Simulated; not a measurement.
# Which shape does a chain of Sb atoms take?

Several starts are relaxed for a free Sb wire one or two atoms wide. Which ends lowest, and how do the shapes conduct?

How it was computed: unnamed code, plane waves with PAW datasets at the program's default cutoffs, Fermi-Dirac smearing of 0.05 eV, chains in boxes 7.5 Å wide or more, moments seeded when the perfect chain is relaxed. PBE, no spin-orbit coupling; each start relaxes its atoms and period within its symmetry. Energies are at zero smearing, an atom, against the lowest. Moments are absolute ones, the integral of |ρ↑ − ρ↓|.

The runs side by side:

```
    start           end shape  length an atom (Å)  shortest bond (Å)  moment an atom (μB)  energy (meV)  G (G₀)  gap (eV)
   zigzag              zigzag                1.99               2.75                 0.00             0    1.00      0.00
triangles  strip of triangles                1.48               2.97                 0.00           230    5.00      0.00
    dimer            straight                2.71               2.71                 0.00           610    3.00      0.00
   linear            straight                2.74               2.74                 0.00           618    3.00      0.00
```

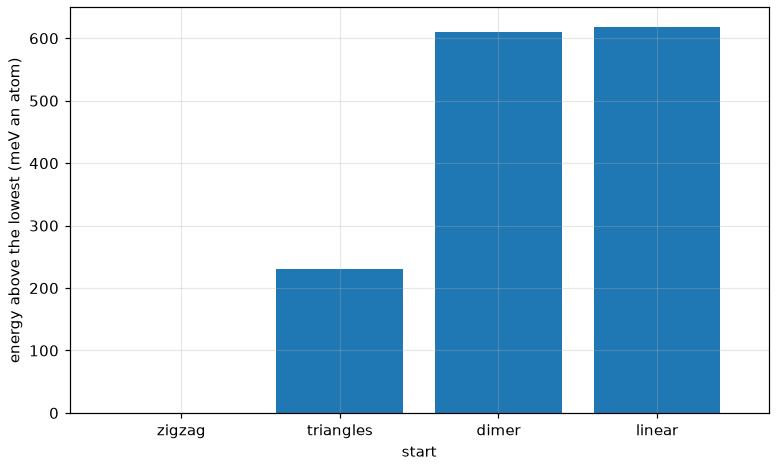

Energy of each relaxed start.

What this shows: The lowest energy comes from the zigzag start, which ends as a zigzag, 618 meV an atom under the linear chain with one atom a cell. The next lies 230 meV higher (triangles start). The conductance runs from 1.00 G₀ (zigzag start) to 5.00 G₀ (triangles start). Starts not in the table: antiparallel.

Caveats: G is the ballistic value of the perfect, endless wire, half a G₀ a channel and spin, broadened at 300 K; a real contact scatters. Only planar forms with one or two atoms a cell were tried, each within the symmetry of its start; alternating bonds in a zigzag, helices and thicker wires were not. Meshes were fixed at the starting length, so energies are good to 15 or 20 meV and lengths to a few per cent; moments are the relaxation's, and the run that gives G can hold a somewhat different one. A wire pulled between tips is under tension, which favours longer forms than the free minimum. Spin-orbit coupling matters for this element. Series of this kind are told only where this holds: four starts or more, in boxes that share their narrower side and keep the chain far from its images. 25 of 55 did.

Wall times in the study that this comes from, which may hold more runs than are used here (Sb, cutoff 420 eV), on shared hosts:

| run | level | atoms | k-mesh | hardware | wall time |
| --- | --- | --- | --- | --- | --- |
| cell relaxation | PBE, spin-polarised | 1 | 1×1×31 | 4 threads of Arm Neoverse V1 | 7.4 s |
| SCF, transmission, bands and DOS | PBE | 1 | 1×1×30 | 4 threads of Arm Neoverse V1 | 12 s |
| cell relaxation | PBE, spin-polarised | 2 | 1×1×18 | 4 threads of Arm Neoverse V2 | 25 s |
| SCF, transmission, bands and DOS | PBE | 2 | 1×1×21 | 4 threads of Arm Neoverse V2 | 28 s |
| cell relaxation | PBE, spin-polarised | 2 | 1×1×30 | 4 threads of Arm Neoverse V1 | 20 s |
| SCF, transmission, bands and DOS | PBE | 2 | 1×1×27 | 4 threads of Arm Neoverse V1 | 27 s |
| cell relaxation | PBE, spin-polarised | 2 | 1×1×16 | 4 threads of Arm Neoverse V2 | 12 s |
| SCF, transmission, bands and DOS | PBE | 2 | 1×1×15 | 4 threads of Arm Neoverse V2 | 13 s |

[Logs are printed without paths, hosts, clocks, repeated set-up lines and the standing remarks that a program may print on its own settings, such as how far it seeks lower states.]
